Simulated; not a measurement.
**Geometry relaxation of BN3H7F (part 1 of 2)**

The run: geometry relaxation of BN3H7F. Method and program: RHF/6-31G*.

The input holds or restrains some coordinates. It belongs to a series of runs on one base structure; here: pulled along the bonds that form and break, towards end B.

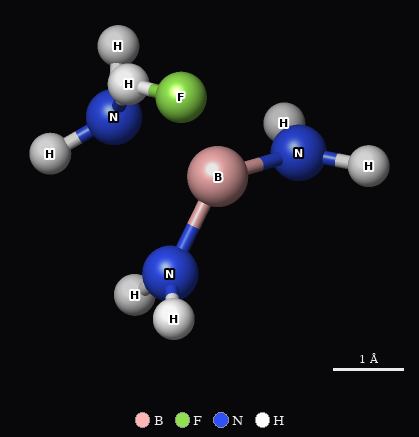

The input geometry (ball-and-stick view, seen at a tilt). Bond lengths as drawn: B–N 1.55 Å, F–H 1.08 Å and H–N 1.06 to 1.17 Å.

### Input
```yaml
crystal:
  periodic: [false, false, false]
  atoms:
    - { symbol: B, position_ang: [0.0, 0.0, 0.0] }
    - { symbol: F, position_ang: [0.0, 0.0, 1.67] }
    - { symbol: "N", position_ang: [1.3423, 0.0, -0.775] }
    - { symbol: H, position_ang: [1.8089, -0.9179, -1.0268] }
    - { symbol: H, position_ang: [1.7937, 0.9179, -1.0532] }
    - { symbol: "N", position_ang: [-1.3423, 0.0, -0.775] }
    - { symbol: H, position_ang: [-2.0112, -0.8164, -0.6764] }
    - { symbol: H, position_ang: [-1.5914, 0.8164, -1.4036] }
    - { symbol: "N", position_ang: [-0.2314, 1.7403, 0.5833] }
    - { symbol: H, position_ang: [-1.1621, 2.2275, 0.4417] }
    - { symbol: H, position_ang: [0.5667, 2.2503, 1.0593] }
    - { symbol: H, position_ang: [-0.1415, 1.0645, 1.5337] }
basis:
  gaussian: { orbitals: "6-31G*" }
hamiltonian:
  xc: hf
relax:
  f_tol: 0.15
  max_steps: 25
  restrain:
    - { distance: [0, 8], at: 1.55, k: 30.0 }
    - { distance: [11, 1], at: 0.92, k: 30.0 }
    - { distance: [0, 1], at: 2.52, k: 30.0 }
    - { distance: [11, 8], at: 2.26, k: 30.0 }
output:
  orbitals: {}
```

Command:
```bash
dft run input.yaml --threads 1 --pin off --max-ram 2048MiB --backend cpu --events-out ev --progress --plain --runs-dir out
```

### What the program printed
```
The last accepted step is kept in [file] (removed where the run ends without a failure and the disk answers)
Engine: dft, aarch64-unknown-linux-gnu
Functional definition: HF
  exchange = exact_x
  correlation = 0
1022 factors; integrals over basis functions are off by at most 4.2e-4 eV
mean field evaluation 1: about -7926.2530 eV, gradient 4.6e1 eV
mean field evaluation 2: about -7926.3191 eV, gradient 4.7e1 eV
mean field evaluation 4: about -7930.8580 eV, gradient 3.1e0 eV
mean field evaluation 8: about -7930.8978 eV, gradient 2.5e-1 eV
mean field -7930.89800495 eV, -291.4551259260 hartree, gradient 1.4e-5 eV, S^2 0.000000; 0 other end points of the search recorded, 0 dependent functions left out
the calculation of the forces begins
reference -7930.89800495 eV, -291.4551259260 hartree; 21, 21 occupied and 68, 68 virtual orbitals, 1022 factors
relax step   1: F+E_penalty+E_count = -7930.89800495 eV  Δ(F+E_penalty+E_count) = +0.000e0 eV  max|allowed force component| = 7.167e0 eV/Å  E_restraint = 30.41672985 eV  max|allowed force component, restraints' pulls added| = 2.840e1 eV/Å  Δτ_max = 0.0000 Å  (35 SCF iters, accepted)
  distance B 0 - N 8 = 1.8500 Å
  distance H 11 - F 1 = 1.0825 Å
  distance B 0 - F 1 = 1.6700 Å
  distance H 11 - N 8 = 1.1696 Å
these checks for a lower state are left out or cut short: starts, cluster_reference, orbital_swaps, neighbouring_geometries, increment
1022 factors; integrals over basis functions are off by at most 4.6e-4 eV
mean field evaluation 16: about -7932.3603 eV, gradient 4.5e-1 eV
mean field -7932.36067663 eV, -291.5088781189 hartree, gradient 2.3e-5 eV, S^2 0.000000; 0 other end points of the search recorded, 0 dependent functions left out
[... from here on the field's lines of each further geometry are left out, up to the last ...]
relax step   2: F+E_penalty+E_count = -7932.36067663 eV  Δ(F+E_penalty+E_count) = -1.463e0 eV  max|allowed force component| = 5.141e0 eV/Å  E_restraint = 14.49678581 eV  max|allowed force component, restraints' pulls added| = 1.966e1 eV/Å  Δτ_max = 0.1948 Å  (39 SCF iters, accepted)
relax step   3: F+E_penalty+E_count = -7933.52867275 eV  Δ(F+E_penalty+E_count) = -1.168e0 eV  max|allowed force component| = 3.962e0 eV/Å  E_restraint = 4.20535706 eV  max|allowed force component, restraints' pulls added| = 1.078e1 eV/Å  Δτ_max = 0.1949 Å  (32 SCF iters, accepted)
relax step   4: F+E_penalty+E_count = -7934.44845512 eV  Δ(F+E_penalty+E_count) = -9.198e-1 eV  max|allowed force component| = 2.061e0 eV/Å  E_restraint = 0.20643168 eV  max|allowed force component, restraints' pulls added| = 3.194e0 eV/Å  Δτ_max = 0.1949 Å  (30 SCF iters, accepted)
relax step   5: F+E_penalty+E_count = -7935.02684885 eV  Δ(F+E_penalty+E_count) = -5.784e-1 eV  max|allowed force component| = 1.216e0 eV/Å  E_restraint = 0.04736272 eV  max|allowed force component, restraints' pulls added| = 1.593e0 eV/Å  Δτ_max = 0.1945 Å  (30 SCF iters, accepted)
relax step   6: F+E_penalty+E_count = -7935.43532539 eV  Δ(F+E_penalty+E_count) = -4.085e-1 eV  max|allowed force component| = 1.402e0 eV/Å  E_restraint = 0.05639573 eV  max|allowed force component, restraints' pulls added| = 9.712e-1 eV/Å  Δτ_max = 0.1949 Å  (30 SCF iters, accepted)
relax step   7: F+E_penalty+E_count = -7935.71734287 eV  Δ(F+E_penalty+E_count) = -2.820e-1 eV  max|allowed force component| = 1.357e0 eV/Å  E_restraint = 0.05466790 eV  max|allowed force component, restraints' pulls added| = 7.643e-1 eV/Å  Δτ_max = 0.1999 Å  (30 SCF iters, accepted)
relax step   8: F+E_penalty+E_count = -7935.91595793 eV  Δ(F+E_penalty+E_count) = -1.986e-1 eV  max|allowed force component| = 1.408e0 eV/Å  E_restraint = 0.05860278 eV  max|allowed force component, restraints' pulls added| = 6.311e-1 eV/Å  Δτ_max = 0.1999 Å  (29 SCF iters, accepted)
relax step   9: F+E_penalty+E_count = -7936.03258943 eV  Δ(F+E_penalty+E_count) = -1.166e-1 eV  max|allowed force component| = 1.466e0 eV/Å  E_restraint = 0.04129888 eV  max|allowed force component, restraints' pulls added| = 2.423e-1 eV/Å  Δτ_max = 0.1999 Å  (30 SCF iters, accepted)
relax step  10: F+E_penalty+E_count = -7936.04546323 eV  Δ(F+E_penalty+E_count) = -1.287e-2 eV  max|allowed force component| = 1.625e0 eV/Å  E_restraint = 0.03963741 eV  max|allowed force component, restraints' pulls added| = 2.002e-1 eV/Å  Δτ_max = 0.1539 Å  (31 SCF iters, accepted)
the calculation of the forces begins
reference -7936.06745557 eV, -291.6450997324 hartree; 21, 21 occupied and 68, 68 virtual orbitals, 1022 factors
relax step  11: F+E_penalty+E_count = -7936.06745557 eV  Δ(F+E_penalty+E_count) = -2.199e-2 eV  max|allowed force component| = 1.387e0 eV/Å  E_restraint = 0.04045914 eV  max|allowed force component, restraints' pulls added| = 7.412e-2 eV/Å  Δτ_max = 0.1504 Å  (31 SCF iters, accepted)
  distance B 0 - N 8 = 1.5049 Å
  distance H 11 - F 1 = 0.9172 Å
  distance B 0 - F 1 = 2.5421 Å
  distance H 11 - N 8 = 2.2469 Å
1022 factors; integrals over basis functions are off by at most 5.9e-4 eV
mean field evaluation 96: about -7936.0675 eV, gradient 1.4e-5 eV
```

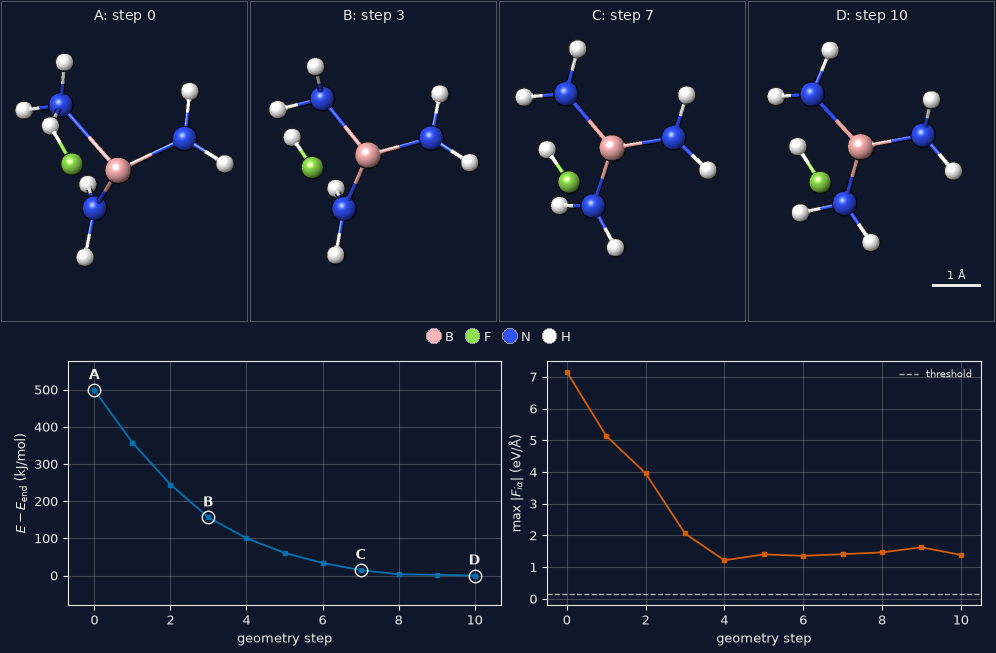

Frames of the restrained relaxation (ball-and-stick view, seen at a tilt) above the curves, on which the letters mark them (the first geometry is step 0 here and step 1 in the log).

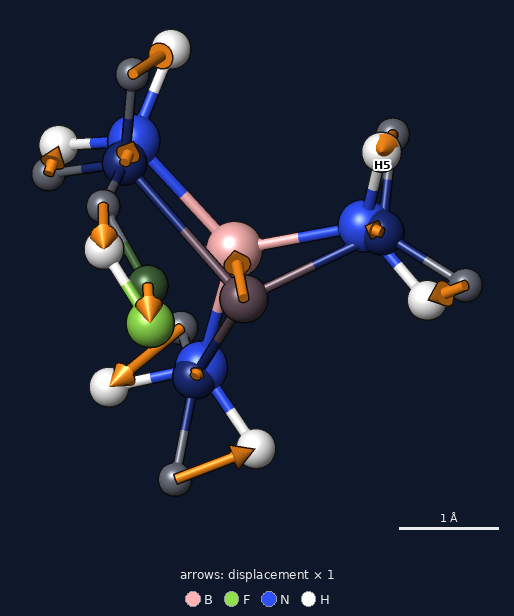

Start (faint) and end (solid) with the displacements as orange arrows, at true length (ball-and-stick view, seen at a tilt). The two geometries are laid on each other by the best rigid fit. The energy falls by 498.8 kJ/mol in 10 geometry steps. The largest force component goes from 7.2 to 1.4 eV/Å. H8 moves most after the best rigid fit: 1.10 Å. Largest moves by element: H 1.10 Å, B 0.80 Å, F 0.49 Å, N 0.34 Å. Among the contacts that change: N9–H12 1.170 → 2.247 Å, B1–N9 1.850 → 1.505 Å, F2–H12 1.082 → 0.917 Å, B1–N3 1.550 → 1.424 Å. Bonds break: N9–H12 (1.17 → 2.25 Å). Among the angles that change: N6–B1–N9 92.8° → 119.1°, N3–B1–N9 105.4° → 118.6°, H10–N9–H11 120.0° → 109.5°. (Atoms are counted from 1 in the order of the input.)

```
mean field -7936.06745557 eV, -291.6450997324 hartree, gradient 1.2e-5 eV, S^2 0.000000; 1 other end points of the search recorded, 0 dependent functions left out
the calculation of the forces begins
reference -7936.06745557 eV, -291.6450997324 hartree; 21, 21 occupied and 68, 68 virtual orbitals, 1022 factors
Total energy: -7936.06745557 eV, -291.6450997324 hartree
Atom 0 at    -0.072142     0.676808    -0.405216 Å, force    -0.024349     1.387189     0.053854 eV/Å
Atom 1 at    -0.083737    -0.414268     1.890781 Å, force    -0.025372    -0.211624     0.629164 eV/Å
Atom 2 at     1.207906     0.145227    -0.731640 Å, force    -0.033107     0.048393    -0.065690 eV/Å
Atom 3 at     1.298693    -0.796222    -1.042602 Å, force     0.015312     0.003993     0.006383 eV/Å
Atom 4 at     2.023756     0.457995    -0.255484 Å, force     0.008260    -0.017959     0.025697 eV/Å
Atom 5 at    -1.274414     0.082873    -0.872183 Å, force    -0.030796    -0.011890    -0.026585 eV/Å
Atom 6 at    -1.301198    -0.864008    -1.177193 Å, force    -0.004523    -0.000379     0.008329 eV/Å
Atom 7 at    -2.168729     0.412599    -0.587385 Å, force     0.007716    -0.013073     0.024494 eV/Å
Atom 8 at    -0.140623     1.987244     0.331619 Å, force     0.061574    -1.371375    -0.399922 eV/Å
Atom 9 at    -0.989378     2.504769     0.226698 Å, force     0.040559     0.001364    -0.013268 eV/Å
Atom 10 at     0.640013     2.594870     0.189751 Å, force    -0.015164     0.012783     0.043101 eV/Å
Atom 11 at    -0.108447     0.494712     2.010855 Å, force    -0.000110     0.172579    -0.285557 eV/Å
Dipole moment:    -0.046088     0.228419    -0.010644 e Å
```

### Trajectory as extended XYZ (Å, eV, eV/Å), 11 frames, from step=1 to step=11
```
12
Properties=species:S:1:pos:R:3:forces:R:3 step=1 energy=-7930.89801
B     0.0000    0.0000    0.0000   -0.2293   6.1555  -2.6353
F     0.0000    0.0000    1.6700    1.0706  -7.1665   0.3258
N     1.3423    0.0000   -0.7750   -0.4165  -1.3035   1.2795
H     1.8089   -0.9179   -1.0268   -0.8729   2.7430   0.3491
H     1.7937    0.9179   -1.0532   -1.0426  -2.7153   0.8909
N    -1.3423    0.0000   -0.7750   -0.3788  -2.5223   1.3656
H    -2.0112   -0.8164   -0.6764    1.3276   2.4477  -0.7800
H    -1.5914    0.8164   -1.4036    0.7200  -2.5045   1.6562
N    -0.2314    1.7403    0.5833    1.0221   2.3058   1.0140
H    -1.1621    2.2275    0.4417    2.6311  -0.6119   0.5513
H     0.5667    2.2503    1.0593   -1.6307   0.6454  -2.2510
H    -0.1415    1.0645    1.5337   -2.2005   2.5267  -1.7661
12
Properties=species:S:1:pos:R:3:forces:R:3 step=2 energy=-7932.36068
B    -0.0098    0.1469   -0.1275   -0.2175   5.1411  -2.3914
F     0.0100   -0.0666    1.8207   -0.0831   0.0126   0.2052
N     1.3449   -0.0026   -0.7693   -1.0751  -0.3417   1.2732
H     1.7982   -0.8949   -1.0227   -0.7425   1.7550   0.2088
H     1.7900    0.8879   -1.0460   -0.4203  -1.8155   0.5999
N    -1.3523   -0.0143   -0.7777    0.3188  -1.2672   0.8042
H    -2.0020   -0.8012   -0.6816    0.8569   1.3119  -0.5352
H    -1.5924    0.7851   -1.3901    0.0973  -1.7390   1.0729
N    -0.2081    1.7891    0.4461    1.6085  -0.8599   1.4692
H    -1.1400    2.2346    0.4346    1.6439  -0.4771   0.0931
H     0.5445    2.2660    1.0174   -1.6035  -0.0440  -1.9837
H    -0.1514    0.9526    1.6741   -0.3834  -1.6762  -0.8162
```

Cost: the run behind this (12 atoms in its input) took 21 s on one thread of Arm Neoverse V2, with a peak memory of 0.17 GiB. The host was shared, so the time is rough. The program was a development build.
